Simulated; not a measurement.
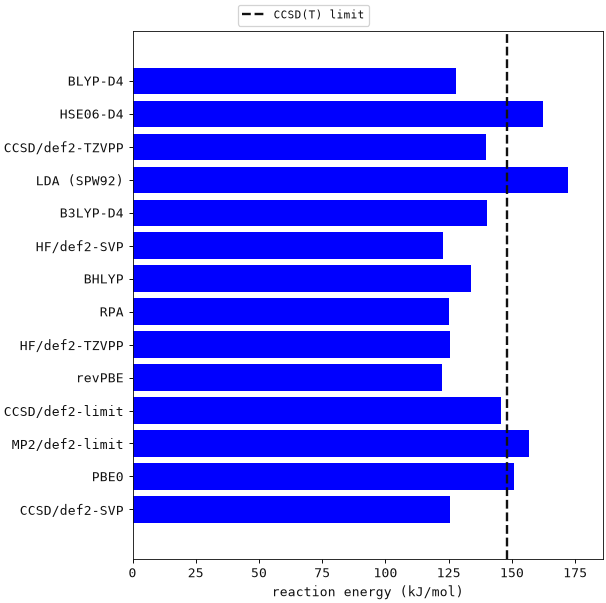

Electronic reaction energy of Si₂N₂H₇Cl (N[Si](N)([SiH3])Cl) → SiNH₅ (N[SiH3]) + SiNH₂Cl (N[Si]Cl) [singlet] (SMILES in brackets) at several levels (functionals in def2-TZVPP unless a basis is named), isolated molecules at PBE0-D4 triple-zeta geometries, minima by their frequencies, no zero-point or thermal terms. The line is frozen-core CCSD(T) at the basis limit (MP2 extrapolated from triple and quadruple zeta, plus CCSD(T) less MP2 in a smaller set). RPA holds a correlation term that converges slowly with the basis, so part of the distance to the limit is basis error. No dispersion term is added to BHLYP, revPBE and PBE0. The distance of CCSD/def2-TZVPP, HF/def2-SVP and CCSD/def2-SVP to the limit includes basis error. The limit lies 5.7 kJ/mol from CCSD(T)/def2-TZVPP, so the line itself is uncertain by a part of that.

### What range do the values span, the line included?

From 122.4 kJ/mol (revPBE) to 172.2 kJ/mol (LDA (SPW92)).

### Give the values.

```tsv
level	kJ/mol	less CCSD(T) limit
BLYP-D4	128.0	−20.1
HSE06-D4	162.3	14.2
CCSD/def2-TZVPP	139.8	−8.3
LDA (SPW92)	172.2	24.1
B3LYP-D4	140.2	−7.9
HF/def2-SVP	122.9	−25.2
BHLYP	133.9	−14.2
RPA	125.0	−23.1
HF/def2-TZVPP	125.3	−22.7
revPBE	122.4	−25.6
CCSD/def2-limit	145.5	−2.6
MP2/def2-limit	156.9	8.8
PBE0	150.9	2.8
CCSD/def2-SVP	125.4	−22.7
CCSD(T) limit	148.1	0.0
```
